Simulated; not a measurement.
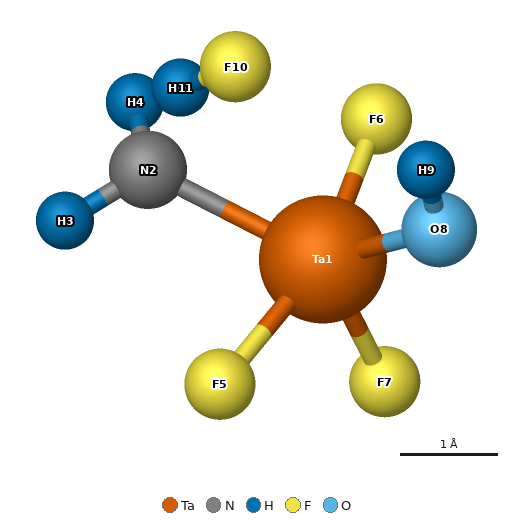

The starting structure (ball-and-stick view, seen at a tilt; atoms are numbered from 1 in the order of the input). Sticks mark near contacts. Bond lengths as drawn: F–H 0.97 Å, F–Ta 1.87 to 1.90 Å, H–N 1.02 Å, H–O 0.97 Å, N–Ta 2.04 Å and O–Ta 1.88 Å.

# TaNH$_{4}$OF$_{4}$: molecular dynamics (part 1 of 5)

System: TaNH$_{4}$OF$_{4}$.
Method: RKS B3LYP-D4/def2-SVP.

It belongs to a series of runs on one base structure; here: dynamics from the highest image of the converged band. Figures and captions count atoms from 1; the log counts them from 0 in places.

Input file:
```yaml
crystal:
  periodic: [false, false, false]
  atoms:
    - { symbol: Ta, position_ang: [0.007911, 0.182806, 0.069267] }
    - { symbol: "N", position_ang: [2.031123, -0.077463, 0.199429] }
    - { symbol: H, position_ang: [2.544359, 0.323796, 0.984083] }
    - { symbol: H, position_ang: [2.598911, -0.069441, -0.647745] }
    - { symbol: F, position_ang: [0.228833, 0.669479, 1.893305] }
    - { symbol: F, position_ang: [0.349764, -0.213691, -1.757905] }
    - { symbol: F, position_ang: [-0.788868, 1.823514, -0.354013] }
    - { symbol: O, position_ang: [-1.256226, -1.176975, 0.356908] }
    - { symbol: H, position_ang: [-1.052663, -2.098571, 0.583467] }
    - { symbol: F, position_ang: [1.157681, -2.466835, 0.740243] }
    - { symbol: H, position_ang: [1.746472, -1.715618, 0.58116] }
basis:
  gaussian: { orbitals: def2-SVP }
hamiltonian:
  xc: b3lyp
  dispersion: d4
md:
  timestep: 0.5
  n_steps: 200
  ensemble: nve
  temperature: 300.0
  initial_velocities: maxwell_boltzmann
  seed: 4920
```

Machine: 4 threads of Arm Neoverse V2, 24 GiB of memory available, shared host.

Run as:
```bash
dft run input.yaml --threads 4 --pin off --max-ram 5120MiB --backend cpu --events-out ev --progress --plain --runs-dir out
```

What the program printed:
```
Engine: dft, aarch64-unknown-linux-gnu
Functional definition: B3LYP
  parameter a0 = 0.2
  parameter ax = 0.72
  parameter ac = 0.81
  exchange = (1 - a0 - ax)*slater_x + ax*b88_x + a0*exact_x
  correlation = (1 - ac)*vwn_rpa_c + ac*lyp_c
1425 factors; integrals over basis functions are off by at most 5.1e-4 eV
mean field evaluation 1: about -16002.0951 eV, gradient 9.8e1 eV
mean field evaluation 2: about -15904.8059 eV, gradient 2.4e2 eV
mean field evaluation 4: about -16018.7143 eV, gradient 1.6e1 eV
mean field evaluation 8: about -16019.2000 eV, gradient 3.7e-1 eV
mean field evaluation 16: about -16019.2003 eV, gradient 6.1e-5 eV
mean field -16019.20027550 eV, -588.6947519207 hartree, gradient 2.2e-5 eV, S^2 0.000000; 0 other end points of the search recorded, 0 dependent functions left out
the calculation of the forces begins
reference -16019.20059726 eV, -588.6947637450 hartree; 34, 34 occupied and 102, 102 virtual orbitals, 1425 factors
md step     0: t =     0.00 fs  T =   300.0 K  F+E_penalty+E_count = -16019.52279253 eV  E_kin = 0.349002 eV  conserved = -16019.17379053 eV  (30 SCF iters)
these checks for a lower state are left out or cut short: starts, cluster_reference, orbital_swaps, neighbouring_geometries, increment
1425 factors; integrals over basis functions are off by at most 5.0e-4 eV
mean field -16019.19095405 eV, -588.6944093636 hartree, gradient 1.5e-5 eV, S^2 0.000000; 0 other end points of the search recorded, 0 dependent functions left out
the calculation of the forces begins
reference -16019.19127589 eV, -588.6944211913 hartree; 34, 34 occupied and 102, 102 virtual orbitals, 1425 factors
md step     1: t =     0.50 fs  T =   292.0 K  F+E_penalty+E_count = -16019.51314720 eV  E_kin = 0.339705 eV  conserved = -16019.17344206 eV  (34 SCF iters, 3 dispersion substeps)
[... from here on the SCF iterations and repeated set-up lines of each step are left out, up to the last step ...]
md step     2: t =     1.00 fs  T =   271.7 K  F+E_penalty+E_count = -16019.48880595 eV  E_kin = 0.316079 eV  conserved = -16019.17272677 eV  (34 SCF iters, 3 dispersion substeps)
md step     3: t =     1.50 fs  T =   248.1 K  F+E_penalty+E_count = -16019.46059445 eV  E_kin = 0.288616 eV  conserved = -16019.17197814 eV  (34 SCF iters, 3 dispersion substeps)
md step     4: t =     2.00 fs  T =   230.7 K  F+E_penalty+E_count = -16019.43995447 eV  E_kin = 0.268415 eV  conserved = -16019.17153996 eV  (34 SCF iters, 3 dispersion substeps)
md step     5: t =     2.50 fs  T =   225.3 K  F+E_penalty+E_count = -16019.43367305 eV  E_kin = 0.262093 eV  conserved = -16019.17157961 eV  (34 SCF iters, 3 dispersion substeps)
md step     6: t =     3.00 fs  T =   231.5 K  F+E_penalty+E_count = -16019.44127653 eV  E_kin = 0.269270 eV  conserved = -16019.17200669 eV  (34 SCF iters, 3 dispersion substeps)
md step     7: t =     3.50 fs  T =   243.9 K  F+E_penalty+E_count = -16019.45628135 eV  E_kin = 0.283702 eV  conserved = -16019.17257935 eV  (34 SCF iters, 3 dispersion substeps)
md step     8: t =     4.00 fs  T =   255.1 K  F+E_penalty+E_count = -16019.46981563 eV  E_kin = 0.296741 eV  conserved = -16019.17307503 eV  (34 SCF iters, 3 dispersion substeps)
md step     9: t =     4.50 fs  T =   258.5 K  F+E_penalty+E_count = -16019.47414096 eV  E_kin = 0.300779 eV  conserved = -16019.17336174 eV  (34 SCF iters, 3 dispersion substeps)
md step    10: t =     5.00 fs  T =   250.6 K  F+E_penalty+E_count = -16019.46490275 eV  E_kin = 0.291538 eV  conserved = -16019.17336464 eV  (34 SCF iters, 3 dispersion substeps)
md step    11: t =     5.50 fs  T =   231.5 K  F+E_penalty+E_count = -16019.44240400 eV  E_kin = 0.269363 eV  conserved = -16019.17304064 eV  (34 SCF iters, 3 dispersion substeps)
md step    12: t =     6.00 fs  T =   206.1 K  F+E_penalty+E_count = -16019.41215221 eV  E_kin = 0.239715 eV  conserved = -16019.17243748 eV  (34 SCF iters, 3 dispersion substeps)
md step    13: t =     6.50 fs  T =   182.3 K  F+E_penalty+E_count = -16019.38384307 eV  E_kin = 0.212061 eV  conserved = -16019.17178166 eV  (34 SCF iters, 3 dispersion substeps)
md step    14: t =     7.00 fs  T =   168.7 K  F+E_penalty+E_count = -16019.36767772 eV  E_kin = 0.196239 eV  conserved = -16019.17143875 eV  (34 SCF iters, 3 dispersion substeps)
md step    15: t =     7.50 fs  T =   169.5 K  F+E_penalty+E_count = -16019.36883015 eV  E_kin = 0.197159 eV  conserved = -16019.17167106 eV  (34 SCF iters, 3 dispersion substeps)
md step    16: t =     8.00 fs  T =   181.6 K  F+E_penalty+E_count = -16019.38364896 eV  E_kin = 0.211261 eV  conserved = -16019.17238846 eV  (34 SCF iters, 3 dispersion substeps)
md step    17: t =     8.50 fs  T =   195.9 K  F+E_penalty+E_count = -16019.40109515 eV  E_kin = 0.227917 eV  conserved = -16019.17317822 eV  (32 SCF iters, 3 dispersion substeps)
md step    18: t =     9.00 fs  T =   202.3 K  F+E_penalty+E_count = -16019.40894025 eV  E_kin = 0.235341 eV  conserved = -16019.17359897 eV  (33 SCF iters, 3 dispersion substeps)
md step    19: t =     9.50 fs  T =   195.1 K  F+E_penalty+E_count = -16019.40047910 eV  E_kin = 0.227025 eV  conserved = -16019.17345419 eV  (34 SCF iters, 3 dispersion substeps)
md step    20: t =    10.00 fs  T =   176.0 K  F+E_penalty+E_count = -16019.37762419 eV  E_kin = 0.204753 eV  conserved = -16019.17287071 eV  (34 SCF iters, 3 dispersion substeps)
md step    21: t =    10.50 fs  T =   152.0 K  F+E_penalty+E_count = -16019.34907236 eV  E_kin = 0.176880 eV  conserved = -16019.17219231 eV  (34 SCF iters, 3 dispersion substeps)
md step    22: t =    11.00 fs  T =   131.8 K  F+E_penalty+E_count = -16019.32512751 eV  E_kin = 0.153367 eV  conserved = -16019.17176038 eV  (34 SCF iters, 3 dispersion substeps)
md step    23: t =    11.50 fs  T =   121.0 K  F+E_penalty+E_count = -16019.31249421 eV  E_kin = 0.140781 eV  conserved = -16019.17171319 eV  (34 SCF iters, 3 dispersion substeps)
md step    24: t =    12.00 fs  T =   120.4 K  F+E_penalty+E_count = -16019.31204985 eV  E_kin = 0.140095 eV  conserved = -16019.17195458 eV  (34 SCF iters, 3 dispersion substeps)
md step    25: t =    12.50 fs  T =   127.1 K  F+E_penalty+E_count = -16019.32011784 eV  E_kin = 0.147819 eV  conserved = -16019.17229862 eV  (35 SCF iters, 3 dispersion substeps)
md step    26: t =    13.00 fs  T =   136.3 K  F+E_penalty+E_count = -16019.33122700 eV  E_kin = 0.158608 eV  conserved = -16019.17261931 eV  (34 SCF iters, 3 dispersion substeps)
md step    27: t =    13.50 fs  T =   143.8 K  F+E_penalty+E_count = -16019.34016943 eV  E_kin = 0.167296 eV  conserved = -16019.17287351 eV  (35 SCF iters, 3 dispersion substeps)
md step    28: t =    14.00 fs  T =   146.0 K  F+E_penalty+E_count = -16019.34289348 eV  E_kin = 0.169862 eV  conserved = -16019.17303124 eV  (35 SCF iters, 3 dispersion substeps)
md step    29: t =    14.50 fs  T =   141.1 K  F+E_penalty+E_count = -16019.33712795 eV  E_kin = 0.164107 eV  conserved = -16019.17302083 eV  (33 SCF iters, 3 dispersion substeps)
md step    30: t =    15.00 fs  T =   129.5 K  F+E_penalty+E_count = -16019.32346353 eV  E_kin = 0.150700 eV  conserved = -16019.17276385 eV  (33 SCF iters, 3 dispersion substeps)
md step    31: t =    15.50 fs  T =   115.2 K  F+E_penalty+E_count = -16019.30635188 eV  E_kin = 0.134062 eV  conserved = -16019.17228981 eV  (35 SCF iters, 3 dispersion substeps)
md step    32: t =    16.00 fs  T =   104.5 K  F+E_penalty+E_count = -16019.29337961 eV  E_kin = 0.121554 eV  conserved = -16019.17182532 eV  (35 SCF iters, 3 dispersion substeps)
md step    33: t =    16.50 fs  T =   103.2 K  F+E_penalty+E_count = -16019.29170126 eV  E_kin = 0.120002 eV  conserved = -16019.17169961 eV  (35 SCF iters, 3 dispersion substeps)
md step    34: t =    17.00 fs  T =   112.7 K  F+E_penalty+E_count = -16019.30318822 eV  E_kin = 0.131123 eV  conserved = -16019.17206544 eV  (34 SCF iters, 3 dispersion substeps)
md step    35: t =    17.50 fs  T =   128.6 K  F+E_penalty+E_count = -16019.32230359 eV  E_kin = 0.149593 eV  conserved = -16019.17271096 eV  (34 SCF iters, 3 dispersion substeps)
md step    36: t =    18.00 fs  T =   142.8 K  F+E_penalty+E_count = -16019.33929051 eV  E_kin = 0.166084 eV  conserved = -16019.17320649 eV  (30 SCF iters, 3 dispersion substeps)
md step    37: t =    18.50 fs  T =   148.9 K  F+E_penalty+E_count = -16019.34652174 eV  E_kin = 0.173267 eV  conserved = -16019.17325479 eV  (33 SCF iters, 3 dispersion substeps)
md step    38: t =    19.00 fs  T =   146.2 K  F+E_penalty+E_count = -16019.34295955 eV  E_kin = 0.170057 eV  conserved = -16019.17290238 eV  (34 SCF iters, 3 dispersion substeps)
md step    39: t =    19.50 fs  T =   138.5 K  F+E_penalty+E_count = -16019.33358967 eV  E_kin = 0.161138 eV  conserved = -16019.17245190 eV  (34 SCF iters, 3 dispersion substeps)
md step    40: t =    20.00 fs  T =   131.4 K  F+E_penalty+E_count = -16019.32503857 eV  E_kin = 0.152851 eV  conserved = -16019.17218779 eV  (34 SCF iters, 3 dispersion substeps)
md step    41: t =    20.50 fs  T =   128.2 K  F+E_penalty+E_count = -16019.32134023 eV  E_kin = 0.149168 eV  conserved = -16019.17217233 eV  (34 SCF iters, 3 dispersion substeps)
md step    42: t =    21.00 fs  T =   129.4 K  F+E_penalty+E_count = -16019.32285771 eV  E_kin = 0.150579 eV  conserved = -16019.17227829 eV  (34 SCF iters, 3 dispersion substeps)
md step    43: t =    21.50 fs  T =   133.8 K  F+E_penalty+E_count = -16019.32800863 eV  E_kin = 0.155639 eV  conserved = -16019.17236975 eV  (34 SCF iters, 3 dispersion substeps)
md step    44: t =    22.00 fs  T =   140.0 K  F+E_penalty+E_count = -16019.33525932 eV  E_kin = 0.162838 eV  conserved = -16019.17242138 eV  (34 SCF iters, 3 dispersion substeps)
md step    45: t =    22.50 fs  T =   147.1 K  F+E_penalty+E_count = -16019.34360595 eV  E_kin = 0.171112 eV  conserved = -16019.17249392 eV  (34 SCF iters, 3 dispersion substeps)
md step    46: t =    23.00 fs  T =   154.0 K  F+E_penalty+E_count = -16019.35180437 eV  E_kin = 0.179168 eV  conserved = -16019.17263596 eV  (34 SCF iters, 3 dispersion substeps)
md step    47: t =    23.50 fs  T =   159.0 K  F+E_penalty+E_count = -16019.35773932 eV  E_kin = 0.184928 eV  conserved = -16019.17281091 eV  (34 SCF iters, 3 dispersion substeps)
md step    48: t =    24.00 fs  T =   160.0 K  F+E_penalty+E_count = -16019.35901098 eV  E_kin = 0.186112 eV  conserved = -16019.17289913 eV  (33 SCF iters, 3 dispersion substeps)
md step    49: t =    24.50 fs  T =   156.4 K  F+E_penalty+E_count = -16019.35467684 eV  E_kin = 0.181891 eV  conserved = -16019.17278575 eV  (34 SCF iters, 3 dispersion substeps)
md step    50: t =    25.00 fs  T =   149.9 K  F+E_penalty+E_count = -16019.34682088 eV  E_kin = 0.174332 eV  conserved = -16019.17248921 eV  (33 SCF iters, 3 dispersion substeps)
md step    51: t =    25.50 fs  T =   144.3 K  F+E_penalty+E_count = -16019.34011883 eV  E_kin = 0.167912 eV  conserved = -16019.17220727 eV  (34 SCF iters, 3 dispersion substeps)
md step    52: t =    26.00 fs  T =   143.3 K  F+E_penalty+E_count = -16019.33886157 eV  E_kin = 0.166689 eV  conserved = -16019.17217300 eV  (34 SCF iters, 3 dispersion substeps)
md step    53: t =    26.50 fs  T =   147.2 K  F+E_penalty+E_count = -16019.34360879 eV  E_kin = 0.171196 eV  conserved = -16019.17241325 eV  (34 SCF iters, 3 dispersion substeps)
md step    54: t =    27.00 fs  T =   153.1 K  F+E_penalty+E_count = -16019.35083558 eV  E_kin = 0.178133 eV  conserved = -16019.17270254 eV  (32 SCF iters, 3 dispersion substeps)
md step    55: t =    27.50 fs  T =   157.6 K  F+E_penalty+E_count = -16019.35614325 eV  E_kin = 0.183337 eV  conserved = -16019.17280629 eV  (33 SCF iters, 3 dispersion substeps)
md step    56: t =    28.00 fs  T =   159.0 K  F+E_penalty+E_count = -16019.35763527 eV  E_kin = 0.184914 eV  conserved = -16019.17272176 eV  (34 SCF iters, 3 dispersion substeps)
md step    57: t =    28.50 fs  T =   157.7 K  F+E_penalty+E_count = -16019.35609532 eV  E_kin = 0.183469 eV  conserved = -16019.17262602 eV  (33 SCF iters, 3 dispersion substeps)
md step    58: t =    29.00 fs  T =   154.7 K  F+E_penalty+E_count = -16019.35261672 eV  E_kin = 0.179985 eV  conserved = -16019.17263183 eV  (34 SCF iters, 3 dispersion substeps)
md step    59: t =    29.50 fs  T =   149.9 K  F+E_penalty+E_count = -16019.34702354 eV  E_kin = 0.174350 eV  conserved = -16019.17267368 eV  (34 SCF iters, 3 dispersion substeps)
md step    60: t =    30.00 fs  T =   142.8 K  F+E_penalty+E_count = -16019.33874649 eV  E_kin = 0.166126 eV  conserved = -16019.17262062 eV  (33 SCF iters, 3 dispersion substeps)
md step    61: t =    30.50 fs  T =   134.3 K  F+E_penalty+E_count = -16019.32865438 eV  E_kin = 0.156220 eV  conserved = -16019.17243418 eV  (34 SCF iters, 3 dispersion substeps)
md step    62: t =    31.00 fs  T =   126.7 K  F+E_penalty+E_count = -16019.31960109 eV  E_kin = 0.147398 eV  conserved = -16019.17220311 eV  (33 SCF iters, 3 dispersion substeps)
md step    63: t =    31.50 fs  T =   123.0 K  F+E_penalty+E_count = -16019.31511048 eV  E_kin = 0.143041 eV  conserved = -16019.17206912 eV  (34 SCF iters, 3 dispersion substeps)
md step    64: t =    32.00 fs  T =   124.7 K  F+E_penalty+E_count = -16019.31724276 eV  E_kin = 0.145109 eV  conserved = -16019.17213391 eV  (33 SCF iters, 3 dispersion substeps)
md step    65: t =    32.50 fs  T =   131.2 K  F+E_penalty+E_count = -16019.32505586 eV  E_kin = 0.152657 eV  conserved = -16019.17239873 eV  (33 SCF iters, 3 dispersion substeps)
md step    66: t =    33.00 fs  T =   139.1 K  F+E_penalty+E_count = -16019.33460739 eV  E_kin = 0.161855 eV  conserved = -16019.17275227 eV  (34 SCF iters, 3 dispersion substeps)
md step    67: t =    33.50 fs  T =   144.1 K  F+E_penalty+E_count = -16019.34068301 eV  E_kin = 0.167671 eV  conserved = -16019.17301228 eV  (34 SCF iters, 3 dispersion substeps)
md step    68: t =    34.00 fs  T =   143.1 K  F+E_penalty+E_count = -16019.33955185 eV  E_kin = 0.166525 eV  conserved = -16019.17302676 eV  (33 SCF iters, 3 dispersion substeps)
md step    69: t =    34.50 fs  T =   136.2 K  F+E_penalty+E_count = -16019.33119969 eV  E_kin = 0.158413 eV  conserved = -16019.17278665 eV  (33 SCF iters, 3 dispersion substeps)
md step    70: t =    35.00 fs  T =   126.3 K  F+E_penalty+E_count = -16019.31941941 eV  E_kin = 0.146976 eV  conserved = -16019.17244349 eV  (34 SCF iters, 3 dispersion substeps)
md step    71: t =    35.50 fs  T =   118.1 K  F+E_penalty+E_count = -16019.30955894 eV  E_kin = 0.137374 eV  conserved = -16019.17218502 eV  (34 SCF iters, 3 dispersion substeps)
md step    72: t =    36.00 fs  T =   114.8 K  F+E_penalty+E_count = -16019.30570304 eV  E_kin = 0.133604 eV  conserved = -16019.17209929 eV  (33 SCF iters, 3 dispersion substeps)
md step    73: t =    36.50 fs  T =   117.8 K  F+E_penalty+E_count = -16019.30920601 eV  E_kin = 0.137022 eV  conserved = -16019.17218396 eV  (34 SCF iters, 3 dispersion substeps)
md step    74: t =    37.00 fs  T =   125.6 K  F+E_penalty+E_count = -16019.31858203 eV  E_kin = 0.146162 eV  conserved = -16019.17242005 eV  (32 SCF iters, 3 dispersion substeps)
md step    75: t =    37.50 fs  T =   135.1 K  F+E_penalty+E_count = -16019.32987246 eV  E_kin = 0.157125 eV  conserved = -16019.17274780 eV  (34 SCF iters, 3 dispersion substeps)
md step    76: t =    38.00 fs  T =   141.6 K  F+E_penalty+E_count = -16019.33774783 eV  E_kin = 0.164729 eV  conserved = -16019.17301889 eV  (34 SCF iters, 3 dispersion substeps)
md step    77: t =    38.50 fs  T =   141.6 K  F+E_penalty+E_count = -16019.33783887 eV  E_kin = 0.164769 eV  conserved = -16019.17306972 eV  (34 SCF iters, 3 dispersion substeps)
md step    78: t =    39.00 fs  T =   134.4 K  F+E_penalty+E_count = -16019.32920972 eV  E_kin = 0.156362 eV  conserved = -16019.17284787 eV  (34 SCF iters, 3 dispersion substeps)
md step    79: t =    39.50 fs  T =   122.7 K  F+E_penalty+E_count = -16019.31516700 eV  E_kin = 0.142719 eV  conserved = -16019.17244751 eV  (34 SCF iters, 3 dispersion substeps)
md step    80: t =    40.00 fs  T =   111.6 K  F+E_penalty+E_count = -16019.30185085 eV  E_kin = 0.129808 eV  conserved = -16019.17204252 eV  (34 SCF iters, 3 dispersion substeps)
md step    81: t =    40.50 fs  T =   106.4 K  F+E_penalty+E_count = -16019.29554874 eV  E_kin = 0.123749 eV  conserved = -16019.17179966 eV  (34 SCF iters, 3 dispersion substeps)
md step    82: t =    41.00 fs  T =   110.2 K  F+E_penalty+E_count = -16019.30005906 eV  E_kin = 0.128236 eV  conserved = -16019.17182309 eV  (34 SCF iters, 3 dispersion substeps)
md step    83: t =    41.50 fs  T =   122.8 K  F+E_penalty+E_count = -16019.31503130 eV  E_kin = 0.142904 eV  conserved = -16019.17212728 eV  (34 SCF iters, 3 dispersion substeps)
md step    84: t =    42.00 fs  T =   140.2 K  F+E_penalty+E_count = -16019.33576715 eV  E_kin = 0.163145 eV  conserved = -16019.17262197 eV  (34 SCF iters, 3 dispersion substeps)
md step    85: t =    42.50 fs  T =   156.1 K  F+E_penalty+E_count = -16019.35469919 eV  E_kin = 0.181582 eV  conserved = -16019.17311735 eV  (34 SCF iters, 3 dispersion substeps)
md step    86: t =    43.00 fs  T =   164.2 K  F+E_penalty+E_count = -16019.36439605 eV  E_kin = 0.191020 eV  conserved = -16019.17337608 eV  (34 SCF iters, 3 dispersion substeps)
md step    87: t =    43.50 fs  T =   161.6 K  F+E_penalty+E_count = -16019.36120204 eV  E_kin = 0.187973 eV  conserved = -16019.17322881 eV  (34 SCF iters, 3 dispersion substeps)
md step    88: t =    44.00 fs  T =   150.4 K  F+E_penalty+E_count = -16019.34770929 eV  E_kin = 0.175001 eV  conserved = -16019.17270804 eV  (34 SCF iters, 3 dispersion substeps)
md step    89: t =    44.50 fs  T =   137.6 K  F+E_penalty+E_count = -16019.33211164 eV  E_kin = 0.160027 eV  conserved = -16019.17208424 eV  (34 SCF iters, 3 dispersion substeps)
md step    90: t =    45.00 fs  T =   130.9 K  F+E_penalty+E_count = -16019.32402598 eV  E_kin = 0.152304 eV  conserved = -16019.17172158 eV  (34 SCF iters, 3 dispersion substeps)
md step    91: t =    45.50 fs  T =   135.1 K  F+E_penalty+E_count = -16019.32898867 eV  E_kin = 0.157155 eV  conserved = -16019.17183399 eV  (34 SCF iters, 3 dispersion substeps)
md step    92: t =    46.00 fs  T =   148.6 K  F+E_penalty+E_count = -16019.34522883 eV  E_kin = 0.172889 eV  conserved = -16019.17233977 eV  (34 SCF iters, 3 dispersion substeps)
md step    93: t =    46.50 fs  T =   165.0 K  F+E_penalty+E_count = -16019.36486902 eV  E_kin = 0.191935 eV  conserved = -16019.17293393 eV  (32 SCF iters, 3 dispersion substeps)
md step    94: t =    47.00 fs  T =   176.4 K  F+E_penalty+E_count = -16019.37852603 eV  E_kin = 0.205224 eV  conserved = -16019.17330252 eV  (33 SCF iters, 3 dispersion substeps)
md step    95: t =    47.50 fs  T =   177.8 K  F+E_penalty+E_count = -16019.38015286 eV  E_kin = 0.206855 eV  conserved = -16019.17329813 eV  (34 SCF iters, 3 dispersion substeps)
md step    96: t =    48.00 fs  T =   168.9 K  F+E_penalty+E_count = -16019.36944958 eV  E_kin = 0.196481 eV  conserved = -16019.17296860 eV  (34 SCF iters, 3 dispersion substeps)
md step    97: t =    48.50 fs  T =   153.7 K  F+E_penalty+E_count = -16019.35127327 eV  E_kin = 0.178794 eV  conserved = -16019.17247963 eV  (34 SCF iters, 3 dispersion substeps)
md step    98: t =    49.00 fs  T =   138.5 K  F+E_penalty+E_count = -16019.33312486 eV  E_kin = 0.161104 eV  conserved = -16019.17202081 eV  (34 SCF iters, 3 dispersion substeps)
md step    99: t =    49.50 fs  T =   129.3 K  F+E_penalty+E_count = -16019.32214937 eV  E_kin = 0.150404 eV  conserved = -16019.17174584 eV  (34 SCF iters, 3 dispersion substeps)
md step   100: t =    50.00 fs  T =   129.7 K  F+E_penalty+E_count = -16019.32265006 eV  E_kin = 0.150905 eV  conserved = -16019.17174512 eV  (34 SCF iters, 3 dispersion substeps)
md step   101: t =    50.50 fs  T =   139.8 K  F+E_penalty+E_count = -16019.33462224 eV  E_kin = 0.162590 eV  conserved = -16019.17203250 eV  (34 SCF iters, 3 dispersion substeps)
md step   102: t =    51.00 fs  T =   155.6 K  F+E_penalty+E_count = -16019.35355898 eV  E_kin = 0.181026 eV  conserved = -16019.17253249 eV  (34 SCF iters, 3 dispersion substeps)
```

Cost: the B3LYP-D4/def2-SVP dynamics run behind this (11 atoms in its input) took 9.6 min of wall time on 4 threads of Arm Neoverse V2. The machine was shared, so the time is rough. The program was a development build.
